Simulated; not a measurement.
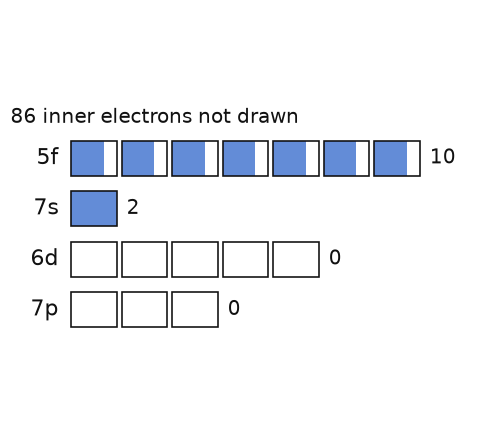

The outer shells as the input fills them: a box for each of the 2l + 1 orbitals, shaded by the share of the shell that is filled, with the electron count at the right.

## Run report: Cf, atomic calculation

The neutral californium atom in the configuration [Rn] 5f10 7s2 (open shells shared over both j by 2j + 1). Computed at this level: Dirac Kohn-Sham, exchange-only LDA, spin-unpolarised, spherical densities, finite nucleus (the in-house radial solver).

## Key numbers

- outcome: converged
- total energy: −33048.9028 hartree
- kinetic energy: 41942.0732 hartree
- electron–nucleus energy: −86701.5242 hartree
- Hartree energy: 12222.9252 hartree
- exchange–correlation energy: −512.376886 hartree
- radius at density 0.001 e/bohr³: 5.10 bohr
- SCF iterations: 16
- hardware: 1 CPU thread, shared host

## Input file
```
Z 98
configuration [Rn] 5f10 7s2 6d0 7p0
relativity Dirac
functional lda,
spin unpolarised
j_filling average
nucleus finite rms 5.8435 fm
c 137.035999084
```

Energies in input and log are in hartree, lengths in bohr (the nuclear radius in fm).

## The program's output
```
1s1/2   1   2.0000       -4961.41956611
2s1/2   1   2.0000        -949.59043016
2p1/2   1   2.0000        -919.25792303
2p3/2   1   4.0000        -725.94916998
3s1/2   1   2.0000        -244.39194215
3p1/2   1   2.0000        -230.19836291
3p3/2   1   4.0000        -184.93006935
3d3/2   1   4.0000        -162.34992280
3d5/2   1   6.0000        -153.51051291
4s1/2   1   2.0000         -64.39307528
4p1/2   1   2.0000         -57.80865461
4p3/2   1   4.0000         -45.62600018
4d3/2   1   4.0000         -35.14123818
4d5/2   1   6.0000         -32.95406158
4f5/2   1   6.0000         -19.12634125
4f7/2   1   8.0000         -18.52682626
5s1/2   1   2.0000         -14.62938610
5p1/2   1   2.0000         -11.93337472
5p3/2   1   4.0000          -8.81709988
5d3/2   1   4.0000          -4.85480953
5d5/2   1   6.0000          -4.39199898
5f5/2   1   4.2857          -0.13877869
5f7/2   1   5.7143          -0.07964278
6s1/2   1   2.0000          -2.01306349
6p1/2   1   2.0000          -1.21986423
6p3/2   1   4.0000          -0.74470751
7s1/2   1   2.0000          -0.12229444
6d3/2   1   0.0000          -0.01303057
6d5/2   1   0.0000          -0.00062959
7p1/2   1   0.0000          -0.02838386
7p3/2   1   0.0000          -0.01139496
Etot -33048.90276612428
Ekin 41942.07318030849
Encl -86701.52421162641
Eh 12222.925151649939
Exc -512.3768864562957
err 3.186105396503707e-10
it 16
```

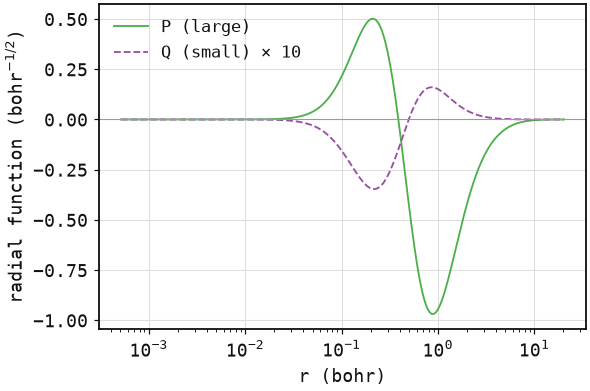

The large and small radial components of the 5f7/2 spinor. The spinor has κ = −4: the large component has l = 3 and 1 radial node (r = 0.388 bohr), the small one has l = 4. The small component carries 0.043 % of the norm; ⟨r⟩ = 1.25 bohr and the eigenvalue is −2.17 eV.

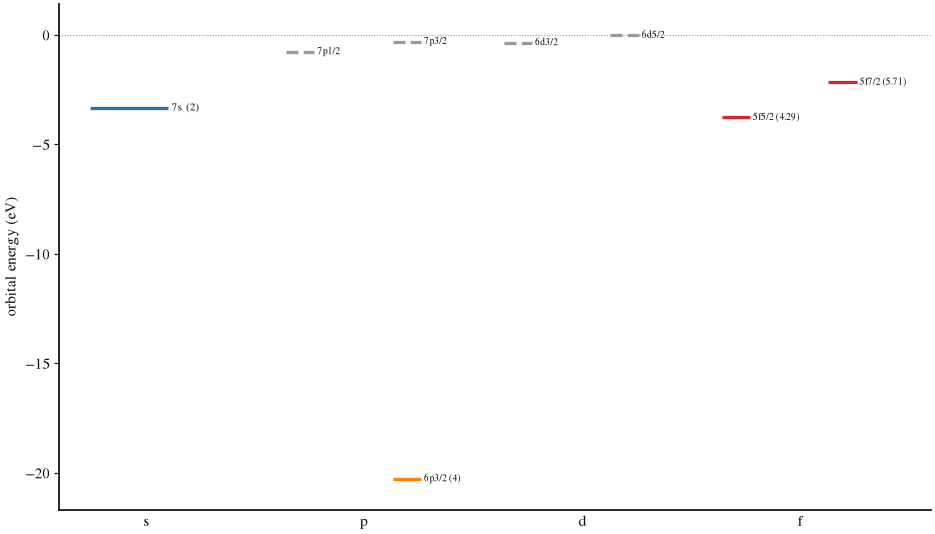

The outer levels are drawn by angular momentum (occupations in brackets, the lower j at the left of each column, empty levels dashed). The highest occupied level is 5f7/2 at −2.17 eV. The highest 3 occupied levels, from the top down, are 5f7/2 (−2.17 eV), 7s (−3.33 eV), 5f5/2 (−3.78 eV). The lowest empty level drawn is 7p1/2 at −0.772 eV. Spin-orbit splittings: 6d 0.337 eV, 7p 0.462 eV, 5f 1.61 eV.

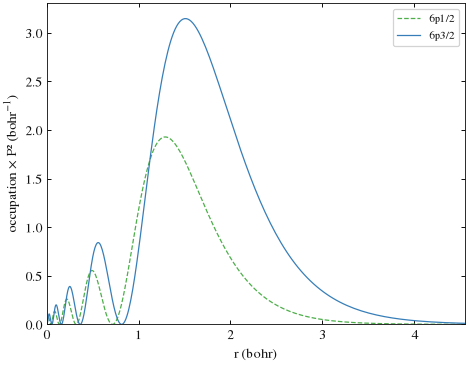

The radial probability densities P² (large components) of 6p3/2 and 6p1/2, each times its occupation. 6p1/2: outer maximum at 1.29 bohr, ⟨r⟩ = 1.46 bohr, 4 nodes, eigenvalue −33.2 eV; 6p3/2: outer maximum at 1.51 bohr, ⟨r⟩ = 1.75 bohr, 4 nodes, eigenvalue −20.3 eV. The innermost lobes are too small to be seen at this scale.

The run behind this took 0.25 s of wall time on one thread (processor not recorded).
